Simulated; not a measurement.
**Geometry relaxation, with input and output: SiNH4Cl2**

The run: geometry relaxation of SiNH4Cl2, multiplicity 2. Method and program: UKS PBE0-D4/def2-SVP.

The input holds or restrains some coordinates. It belongs to a series of runs on one base structure; here: pulled along the bonds that form and break, towards end A. Figures and captions count atoms from 1; the log counts them from 0 in places.

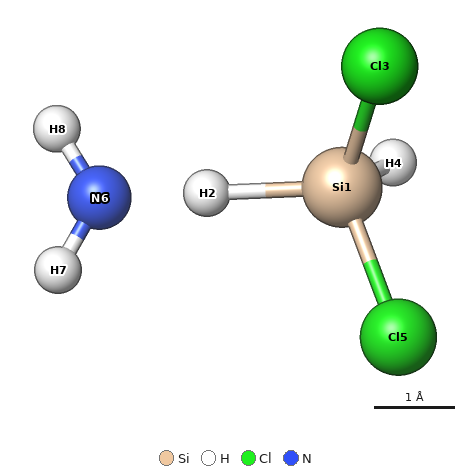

*The starting structure (ball-and-stick view, seen at a tilt; atoms are numbered from 1 in the order of the input).*

Bond lengths as drawn: Cl–Si 2.13 Å, H–N 1.06 Å and H–Si 1.46 to 1.71 Å.

Input file
```yaml
crystal:
  periodic: [false, false, false]
  atoms:
    - { symbol: Si, position_ang: [0.0, 0.0, 0.0] }
    - { symbol: H, position_ang: [0.0, 0.0, 1.71] }
    - { symbol: Cl, position_ang: [2.0086, 0.0, -0.7093] }
    - { symbol: H, position_ang: [-0.6877, 1.1914, -0.4862] }
    - { symbol: Cl, position_ang: [-1.0032, -1.7381, -0.7093] }
    - { symbol: "N", position_ang: [0.0, 0.0, 3.07] }
    - { symbol: H, position_ang: [-0.496, -0.7725, 3.6] }
    - { symbol: H, position_ang: [0.496, 0.7725, 3.6] }
magnetization:
  spin_polarized: true
  initial_magnetization: 1
basis:
  gaussian: { orbitals: def2-SVP }
hamiltonian:
  xc: pbe0
  dispersion: d4
relax:
  f_tol: 0.15
  max_steps: 25
  restrain:
    - { distance: [1, 5], at: 2.26, k: 30.0 }
    - { distance: [0, 1], at: 1.46, k: 30.0 }
```

Hardware: 4 threads of Arm Neoverse V2, 24 GiB of memory available, shared host.

Run as:
```bash
dft run input.yaml --threads 4 --pin off --max-ram 5120MiB --backend cpu --events-out ev --progress --plain --runs-dir out
```

Output
```
The last accepted step is kept in [file] (removed where the run ends without a failure and the disk answers)
Engine: dft, aarch64-unknown-linux-gnu
Functional definition: PBE0
  parameter a = 0.25
  parameter kappa = 0.804
  parameter beta = 0.06672455060314922
  exchange = (1 - a)*pbe_x(kappa = kappa, mu = beta*pi^2/3) + a*exact_x
  correlation = pbe_c(beta = beta)
902 factors; integrals over basis functions are off by at most 4.0e-4 eV
mean field evaluation 1: about -34446.7430 eV, gradient 3.6e1 eV
mean field evaluation 2: about -34399.1061 eV, gradient 8.0e1 eV
mean field evaluation 4: about -34452.4176 eV, gradient 4.4e0 eV
mean field evaluation 8: about -34452.5648 eV, gradient 3.0e-1 eV
mean field evaluation 16: about -34452.5686 eV, gradient 6.8e-2 eV
mean field evaluation 32: about -34452.4783 eV, gradient 1.1e0 eV
mean field -34452.57123173 eV, -1266.1086399747 hartree, gradient 5.0e-6 eV, S^2 0.757685; 2 other end points of the search recorded, 0 dependent functions left out
the calculation of the forces begins
reference -34452.57125730 eV, -1266.1086409141 hartree; 30, 29 occupied and 58, 59 virtual orbitals, 902 factors
relax step   1: F+E_penalty+E_count = -34452.72199354 eV  Δ(F+E_penalty+E_count) = +0.000e0 eV  max|allowed force component| = 2.819e0 eV/Å  E_restraint = 13.08750000 eV  max|allowed force component, restraints' pulls added| = 3.168e1 eV/Å  Δτ_max = 0.0000 Å  (108 SCF iters, accepted)
  distance H 1 - N 5 = 1.3600 Å
  distance Si 0 - H 1 = 1.7100 Å
these checks for a lower state are left out or cut short: starts, cluster_reference, orbital_swaps, neighbouring_geometries, increment
902 factors; integrals over basis functions are off by at most 2.4e-4 eV
mean field -34452.70195378 eV, -1266.1134439214 hartree, gradient 1.6e-5 eV, S^2 0.753661; 0 other end points of the search recorded, 0 dependent functions left out
the calculation of the forces begins
reference -34452.70197917 eV, -1266.1134448542 hartree; 30, 29 occupied and 58, 59 virtual orbitals, 902 factors
relax step   2: F+E_penalty+E_count = -34452.84611351 eV  Δ(F+E_penalty+E_count) = -1.241e-1 eV  max|allowed force component| = 1.364e0 eV/Å  E_restraint = 4.78985787 eV  max|allowed force component, restraints' pulls added| = 1.951e1 eV/Å  Δτ_max = 0.1971 Å  (61 SCF iters, accepted)
  distance H 1 - N 5 = 1.6981 Å
  distance Si 0 - H 1 = 1.5201 Å
these checks for a lower state are left out or cut short: starts, cluster_reference, orbital_swaps, neighbouring_geometries, increment
902 factors; integrals over basis functions are off by at most 1.4e-4 eV
mean field -34452.60522013 eV, -1266.1098890253 hartree, gradient 2.9e-5 eV, S^2 0.753475; 0 other end points of the search recorded, 0 dependent functions left out
the calculation of the forces begins
reference -34452.60524542 eV, -1266.1098899546 hartree; 30, 29 occupied and 58, 59 virtual orbitals, 902 factors
relax step   3: F+E_penalty+E_count = -34452.74627838 eV  Δ(F+E_penalty+E_count) = +9.984e-2 eV  max|allowed force component| = 2.598e0 eV/Å  E_restraint = 0.92792765 eV  max|allowed force component, restraints' pulls added| = 5.087e0 eV/Å  Δτ_max = 0.1947 Å  (51 SCF iters, accepted)
  distance H 1 - N 5 = 2.0275 Å
  distance Si 0 - H 1 = 1.3716 Å
these checks for a lower state are left out or cut short: starts, cluster_reference, orbital_swaps, neighbouring_geometries, increment
902 factors; integrals over basis functions are off by at most 1.6e-4 eV
mean field evaluation 64: about -34453.0345 eV, gradient 7.6e-1 eV
mean field -34453.08374803 eV, -1266.1274746012 hartree, gradient 2.5e-5 eV, S^2 0.753367; 0 other end points of the search recorded, 0 dependent functions left out
the calculation of the forces begins
reference -34453.08377432 eV, -1266.1274755674 hartree; 30, 29 occupied and 58, 59 virtual orbitals, 902 factors
relax step   4: F+E_penalty+E_count = -34453.21982924 eV  Δ(F+E_penalty+E_count) = -4.736e-1 eV  max|allowed force component| = 1.580e0 eV/Å  E_restraint = 0.03579236 eV  max|allowed force component, restraints' pulls added| = 1.348e0 eV/Å  Δτ_max = 0.1940 Å  (41 SCF iters, accepted)
  distance H 1 - N 5 = 2.2151 Å
  distance Si 0 - H 1 = 1.4407 Å
these checks for a lower state are left out or cut short: starts, cluster_reference, orbital_swaps, neighbouring_geometries, increment
902 factors; integrals over basis functions are off by at most 2.1e-4 eV
mean field -34453.45322544 eV, -1266.1410526457 hartree, gradient 1.5e-5 eV, S^2 0.753287; 0 other end points of the search recorded, 0 dependent functions left out
the calculation of the forces begins
reference -34453.45325178 eV, -1266.1410536134 hartree; 30, 29 occupied and 58, 59 virtual orbitals, 902 factors
relax step   5: F+E_penalty+E_count = -34453.58813765 eV  Δ(F+E_penalty+E_count) = -3.683e-1 eV  max|allowed force component| = 9.858e-1 eV/Å  E_restraint = 0.00049431 eV  max|allowed force component, restraints' pulls added| = 1.120e0 eV/Å  Δτ_max = 0.2000 Å  (39 SCF iters, accepted)
  distance H 1 - N 5 = 2.2636 Å
  distance Si 0 - H 1 = 1.4555 Å
these checks for a lower state are left out or cut short: starts, cluster_reference, orbital_swaps, neighbouring_geometries, increment
902 factors; integrals over basis functions are off by at most 3.9e-4 eV
mean field -34453.54842370 eV, -1266.1445511170 hartree, gradient 1.9e-5 eV, S^2 0.753237; 0 other end points of the search recorded, 0 dependent functions left out
the calculation of the forces begins
reference -34453.54845020 eV, -1266.1445520908 hartree; 30, 29 occupied and 58, 59 virtual orbitals, 902 factors
relax step   6: F+E_penalty+E_count = -34453.68306347 eV  Δ(F+E_penalty+E_count) = -9.493e-2 eV  max|allowed force component| = 2.788e-1 eV/Å  E_restraint = 0.00130141 eV  max|allowed force component, restraints' pulls added| = 2.603e-1 eV/Å  Δτ_max = 0.0989 Å  (34 SCF iters, accepted)
  distance H 1 - N 5 = 2.2595 Å
  distance Si 0 - H 1 = 1.4693 Å
these checks for a lower state are left out or cut short: starts, cluster_reference, orbital_swaps, neighbouring_geometries, increment
902 factors; integrals over basis functions are off by at most 4.4e-4 eV
mean field -34453.55313654 eV, -1266.1447243106 hartree, gradient 2.0e-5 eV, S^2 0.753201; 0 other end points of the search recorded, 0 dependent functions left out
the calculation of the forces begins
reference -34453.55316293 eV, -1266.1447252805 hartree; 30, 29 occupied and 58, 59 virtual orbitals, 902 factors
relax step   7: F+E_penalty+E_count = -34453.68790362 eV  Δ(F+E_penalty+E_count) = -4.840e-3 eV  max|allowed force component| = 3.405e-1 eV/Å  E_restraint = 0.00128705 eV  max|allowed force component, restraints' pulls added| = 6.336e-2 eV/Å  Δτ_max = 0.0636 Å  (35 SCF iters, accepted)
  distance H 1 - N 5 = 2.2603 Å
  distance Si 0 - H 1 = 1.4693 Å
902 factors; integrals over basis functions are off by at most 4.4e-4 eV
mean field evaluation 96: about -34332.8995 eV, gradient 8.6e1 eV
```

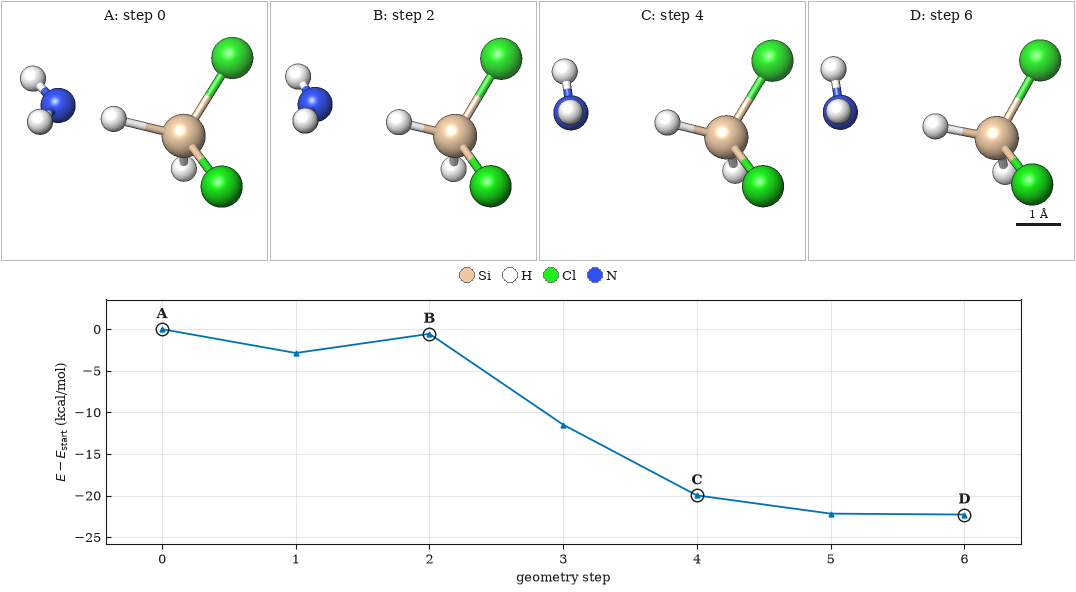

*Frames of the restrained relaxation (ball-and-stick view, seen at a tilt) above the curves, on which the letters mark them (the first geometry is step 0 here and step 1 in the log).*

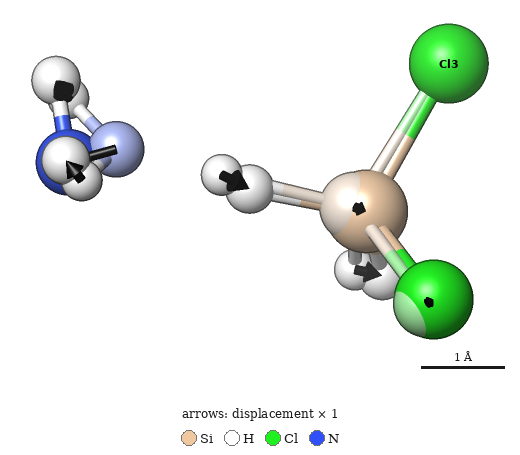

*Start (faint) and end (solid) with the displacements as black arrows, at true length (ball-and-stick view, seen at a tilt). The two geometries are laid on each other by the best rigid fit.*

The largest move after the best rigid fit is that of N6, 0.60 Å. Largest moves by element: N 0.60 Å, H 0.42 Å, Si 0.16 Å, Cl 0.10 Å. Among the contacts that change: Si1–H2 1.710 → 1.469 Å, Si1–Cl3 2.130 → 2.063 Å, N6–H7 1.060 → 1.035 Å, Si1–H4 1.459 → 1.482 Å. Among the angles that change: H7–N6–H8 120.0° → 102.2°, H2–Si1–H4 109.5° → 113.3°. After 6 geometry steps the energy has fallen by 22.3 kcal/mol. Largest force component: 2.8 eV/Å at the start, 0.34 eV/Å at the end. (Atoms are counted from 1 in the order of the input.)

```
mean field -34453.55313654 eV, -1266.1447243106 hartree, gradient 2.0e-5 eV, S^2 0.753201; 1 other end points of the search recorded, 0 dependent functions left out
the calculation of the forces begins
reference -34453.55316293 eV, -1266.1447252805 hartree; 30, 29 occupied and 58, 59 virtual orbitals, 902 factors
Total energy: -34453.68793001 eV, -1266.1496778795 hartree
Atom 0 at    -0.016740     0.016161    -0.158304 Å, force     0.038553    -0.052226    -0.340510 eV/Å
Atom 1 at    -0.083322     0.085241     1.307818 Å, force    -0.018541     0.023707     0.288171 eV/Å
Atom 2 at     1.961977    -0.002809    -0.741010 Å, force    -0.021447    -0.005126     0.016285 eV/Å
Atom 3 at    -0.681557     1.157832    -0.830449 Å, force    -0.017852     0.026827    -0.010171 eV/Å
Atom 4 at    -0.931124    -1.721591    -0.783818 Å, force     0.014016     0.009389     0.007531 eV/Å
Atom 5 at    -0.282055     0.203429     3.556261 Å, force     0.011187    -0.012877     0.038950 eV/Å
Atom 6 at    -0.306892    -0.786967     3.854781 Å, force     0.026234     0.054369    -0.003594 eV/Å
Atom 7 at     0.657414     0.502003     3.869921 Å, force    -0.032150    -0.044062     0.003338 eV/Å
Dipole moment:     0.122592     0.023479     0.423059 e Å
```

Trajectory as extended XYZ (Å, eV, eV/Å), 7 frames, from step=1 to step=7
```
8
Properties=species:S:1:pos:R:3:forces:R:3 step=1 energy=-34452.72199
Si    0.0000    0.0000    0.0000    1.0169  -1.4975  -0.6283
H     0.0000    0.0000    1.7100    0.0389  -0.0941   2.8193
Cl    2.0086    0.0000   -0.7093   -1.1408   0.0274   0.3221
H    -0.6877    1.1914   -0.4862   -0.2852   0.4585  -0.2963
Cl   -1.0032   -1.7381   -0.7093    0.5304   0.9917   0.3695
N     0.0000    0.0000    3.0700   -0.8065   0.5384  -0.2553
H    -0.4960   -0.7725    3.6000    1.2010   1.1616  -1.1746
H     0.4960    0.7725    3.6000   -0.5546  -1.5859  -1.1565
8
Properties=species:S:1:pos:R:3:forces:R:3 step=2 energy=-34452.84611
Si    0.0114   -0.0154   -0.0071    0.2573  -0.4090   0.0035
H     0.0006   -0.0022    1.5130    0.1565  -0.2351  -0.8489
Cl    1.9934    0.0001   -0.7059   -0.4940  -0.0098  -0.0115
H    -0.6888    1.1926   -0.4898   -0.0805   0.1425  -0.4986
Cl   -0.9954   -1.7242   -0.7045    0.2631   0.4277   0.0086
N    -0.0195    0.0127    3.2109   -0.7304   0.4948  -1.3577
H    -0.4899   -0.7805    3.6291    0.4656   0.0358   1.3401
H     0.5059    0.7701    3.6295    0.1624  -0.4468   1.3645
8
Properties=species:S:1:pos:R:3:forces:R:3 step=3 energy=-34452.74628
Si    0.0104   -0.0149   -0.0525    0.1994  -0.3381  -2.4357
H     0.0137   -0.0153    1.3191    0.1218  -0.2081   2.4443
Cl    1.9900   -0.0002   -0.7123   -0.4054  -0.0168  -0.0718
H    -0.6910    1.1967   -0.5074   -0.1014   0.1759  -0.5178
Cl   -0.9937   -1.7220   -0.7109    0.2257   0.3504  -0.0503
N    -0.0420    0.0282    3.3454   -0.7712   0.4490  -2.5978
H    -0.4909   -0.7975    3.6964    0.3884  -0.1618   1.5934
H     0.5212    0.7782    3.6975    0.3428  -0.2505   1.6356
8
Properties=species:S:1:pos:R:3:forces:R:3 step=4 energy=-34453.21983
Si    0.0137   -0.0159   -0.1669   -0.0469   0.0375  -0.1190
H     0.0392   -0.0518    1.2731    0.0161  -0.0362   0.8570
Cl    1.9817   -0.0025   -0.7749   -0.0347  -0.0113  -0.2781
H    -0.6980    1.2091   -0.6068    0.0353  -0.0476  -0.3615
Cl   -0.9856   -1.7143   -0.7686    0.0483   0.0439  -0.2533
N    -0.1639    0.1086    3.4731   -1.2250   0.8219  -1.5797
H    -0.4360   -0.8189    3.8201    1.1074   0.3796   0.8690
H     0.5666    0.7391    3.8259    0.0995  -1.1878   0.8654
8
Properties=species:S:1:pos:R:3:forces:R:3 step=5 energy=-34453.58814
Si   -0.0081    0.0175   -0.1194    0.1830  -0.3336  -0.9858
H     0.0023   -0.0316    1.3353   -0.0976   0.1744   0.5329
Cl    1.9583    0.0091   -0.7781   -0.1587  -0.0250   0.0916
H    -0.6631    1.1633   -0.7983   -0.0422   0.0748   0.2430
Cl   -0.9746   -1.6847   -0.7984    0.1031   0.1169   0.0802
N    -0.2939    0.1795    3.5694   -0.2978   0.2858  -0.2288
H    -0.3196   -0.8243    3.8447    0.6360   0.5611   0.1288
H     0.6162    0.6245    3.8200   -0.3257  -0.8543   0.1381
8
Properties=species:S:1:pos:R:3:forces:R:3 step=6 energy=-34453.68306
Si   -0.0084    0.0071   -0.1596    0.0241  -0.0234  -0.2502
H    -0.0428    0.0363    1.3090   -0.0377   0.0492   0.2788
Cl    1.9629    0.0052   -0.7596    0.0128  -0.0378  -0.0337
H    -0.6765    1.1635   -0.8003   -0.0306   0.0439  -0.0009
Cl   -0.9544   -1.7086   -0.7917    0.0278  -0.0306  -0.0365
N    -0.2963    0.2010    3.5482    0.1135  -0.1045   0.1217
H    -0.3002   -0.7898    3.8631    0.0774   0.2603  -0.0468
H     0.6333    0.5387    3.8661   -0.1873  -0.1571  -0.0324
8
Properties=species:S:1:pos:R:3:forces:R:3 step=7 energy=-34453.68790
Si   -0.0167    0.0162   -0.1583    0.0386  -0.0522  -0.3405
H    -0.0833    0.0852    1.3078   -0.0185   0.0237   0.2882
Cl    1.9620   -0.0028   -0.7410   -0.0214  -0.0051   0.0163
H    -0.6816    1.1578   -0.8304   -0.0179   0.0268  -0.0102
Cl   -0.9311   -1.7216   -0.7838    0.0140   0.0094   0.0075
N    -0.2821    0.2034    3.5563    0.0112  -0.0129   0.0389
H    -0.3069   -0.7870    3.8548    0.0262   0.0544  -0.0036
H     0.6574    0.5020    3.8699   -0.0321  -0.0441   0.0033
```

Summary

```json
{"quantity": "outcome", "value": "converged under the restraints of the input"}
{"quantity": "total energy", "value": "−34453.6879 eV"}
{"quantity": "mean-field energy", "value": "−34453.5532 eV"}
{"quantity": "⟨S²⟩", "value": "0.753"}
{"quantity": "largest force (length of the vector) at the end, held atoms and coordinates included", "value": "0.347 eV/Å"}
{"quantity": "wall time", "value": "17 s (CPU time 62 s)"}
{"quantity": "peak memory", "value": "0.28 GiB"}
```
